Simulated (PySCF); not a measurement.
## Electronic structure of C$_{6}$H$_{18}$Al$_{2}$O$_{2}$ ((Me2Al-mu-OMe)2) in real space

Input file:

```
{"job": {"kind": "uv", "xc": "B3LYP", "basis": "def2-SVPD", "ip": false, "nstates": 15}, "charge": 0, "multiplicity": 1}
Al    -0.415464    -0.700030    -1.178855
C     -1.626116     0.302622    -2.350446
C      0.183319    -2.517217    -1.602277
O     -0.909610    -0.511236     0.614855
C     -2.080624    -0.920930     1.273291
Al     0.430588     0.657575     1.191791
C     -0.278685     2.468142     1.445413
C      1.644106    -0.179165     2.483710
O      0.993193     0.365873    -0.566682
C      2.123870     0.853009    -1.242006
H     -2.583695    -0.223638    -2.506881
H     -1.194246     0.459756    -3.354007
H     -1.863267     1.297890    -1.938514
H     -0.665079    -3.215462    -1.706746
H      0.848761    -2.924103    -0.822911
H      0.733471    -2.558589    -2.558287
H     -2.900485    -0.200180     1.114579
H     -1.899730    -1.012199     2.356187
H     -2.404783    -1.906733     0.903023
H     -0.868565     2.553710     2.374528
H      0.523741     3.222231     1.519425
H     -0.935747     2.771342     0.612980
H      1.927353    -1.200912     2.180791
H      1.192197    -0.249391     3.488264
H      2.577371     0.397138     2.607262
H      1.942755     1.865731    -1.639512
H      2.990625     0.892102    -0.562510
H      2.384766     0.189643    -2.081934
```

Launched as:

```sh
OMP_NUM_THREADS=2 python probes_run.py task.json out
```

Geometry: PBE0-D3(BJ)/def2-SVP.

These are results of B3LYP/def2-SVPD, SCF density, gas phase in PySCF 2.14.0, not measurements.

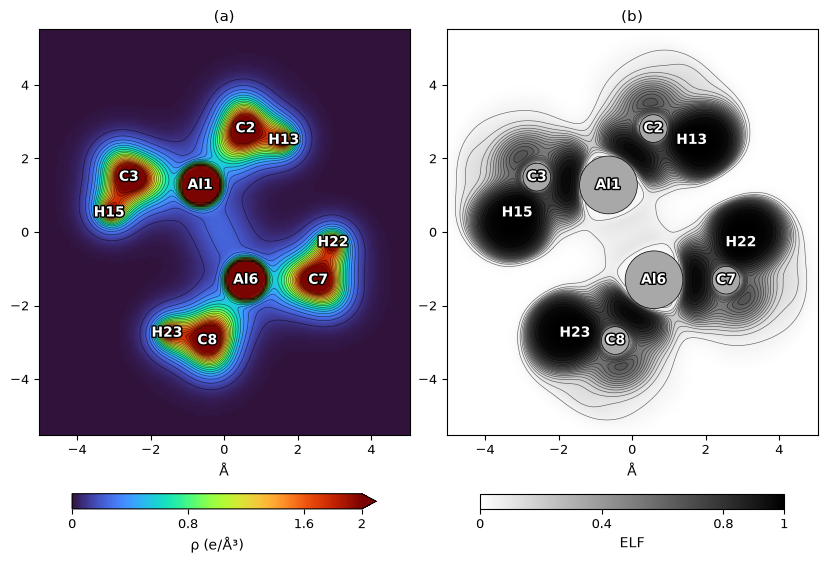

Figure 1. (a) total electron density; (b) electron localisation function on the plane of atoms Al6, C8 and H23. Grey discs cover the atomic cores in the ELF map.

What do the fields say about this system?

The plane passes through Al, C and H nuclei.
C–Al (1.96 Å): the density is about 0.73 e/Å³ at the midpoint; the ELF peaks at about 0.95 between the atoms; a polar covalent bond.
C–H (1.10 Å): ρ at the midpoint is about 1.8 e/Å³; the ELF climbs to about 1 towards the hydrogen, as it does in any bond to H (a covalent bond by its length).

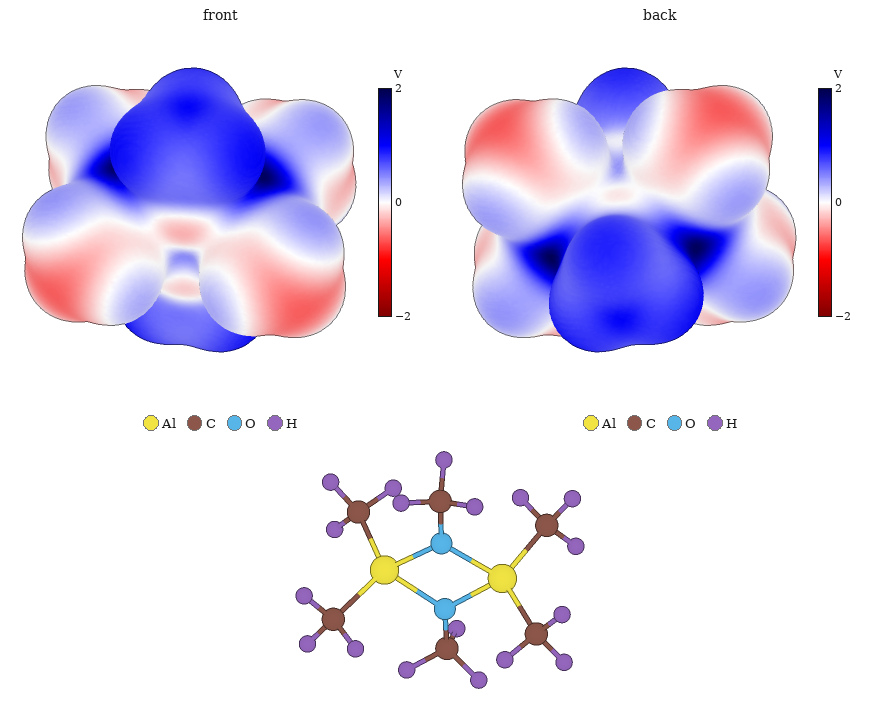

Figure 2. The molecular electrostatic potential painted on the density surface at 0.002 e/bohr³, seen from the front and from behind; red is negative and blue positive. The bare structure is drawn below in the same view.

Describe the electrostatic potential map.

The most negative region (about −0.6 V) lies over C2, C3, C7 and C8, the most positive (about +1.8 V) over Al1 and Al6.

Timing: the TDDFT B3LYP/def2-SVPD run behind this (28 atoms in its input) took 90 s of wall time on 2 threads of Intel Xeon 6975P-C, with a peak memory of 2.1 GiB. The host was shared, so the time is rough.
